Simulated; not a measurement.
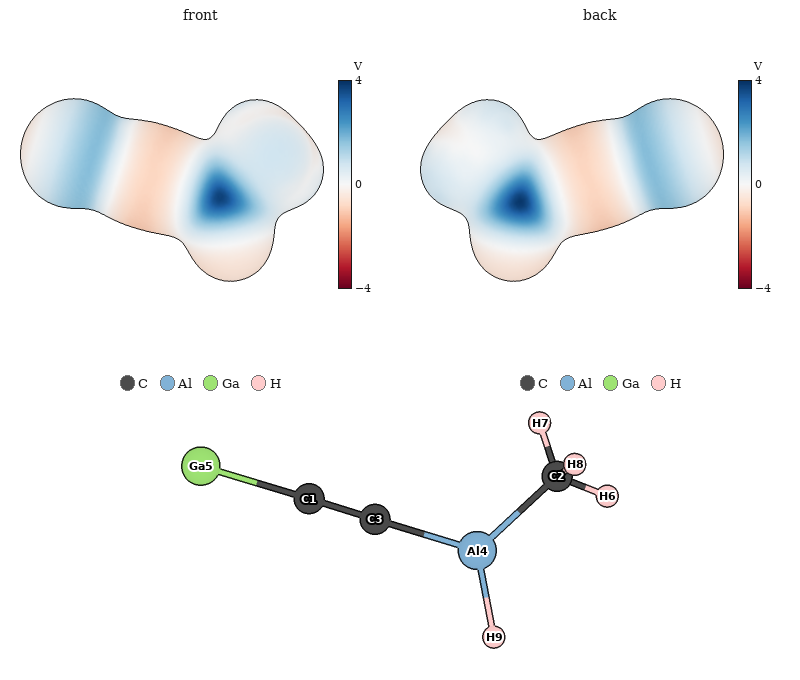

The picture shows: C₃H₄AlGa. The electrostatic potential painted on the density surface at 0.002 e/bohr³, seen from the front and from behind; red is negative and blue positive. The bare structure is drawn below in the same view.

Geometry: B3LYP-D3(BJ)/def2-SVP.

Computed with isolated molecule in a Gaussian basis; Kohn-Sham density functional theory, functional PBE0.

Input

```
crystal:
  periodic: [false, false, false]
  atoms:
    - {symbol: C, position_ang: [-1.323141, -0.946384, 2.160799]}
    - {symbol: C, position_ang: [-0.259044, 1.211350, -1.603258]}
    - {symbol: C, position_ang: [-0.648533, -0.239376, 1.397232]}
    - {symbol: Al, position_ang: [0.385746, 0.852133, 0.206429]}
    - {symbol: Ga, position_ang: [-2.413786, -2.095775, 3.427587]}
    - {symbol: H, position_ang: [0.565001, 1.285068, -2.332775]}
    - {symbol: H, position_ang: [-0.972768, 0.449614, -1.956419]}
    - {symbol: H, position_ang: [-0.786239, 2.183381, -1.627036]}
    - {symbol: H, position_ang: [1.742566, 1.460954, 0.751355]}
basis:
  gaussian:
    orbitals: def2-TZVPD
magnetization:
  spin_polarized: false
  initial_magnetization: 0
hamiltonian:
  xc: {name: PBE0}
output: {forces: true, orbitals: {seedname: orbitals}}
```

Launched as:

```sh
dft run input.yaml --threads 2 --pin off --max-ram 4350MiB --events-out events.jsonl --progress --plain --runs-dir runs
```

Q: Where is the surface potential most negative and most positive?

A: The most negative region (about −1.0 V) lies over C1 and C3, the most positive (about +3.6 V) over Al4.

Q: How polar is the molecule by this calculation?

A: Its dipole moment is 0.61 D.

Timing: the run behind this (9 atoms in its input) took 21 s of wall time on 2 threads of Intel Xeon at 2.5 GHz (Skylake/Cascade Lake). The host was shared, and the program was a development build.
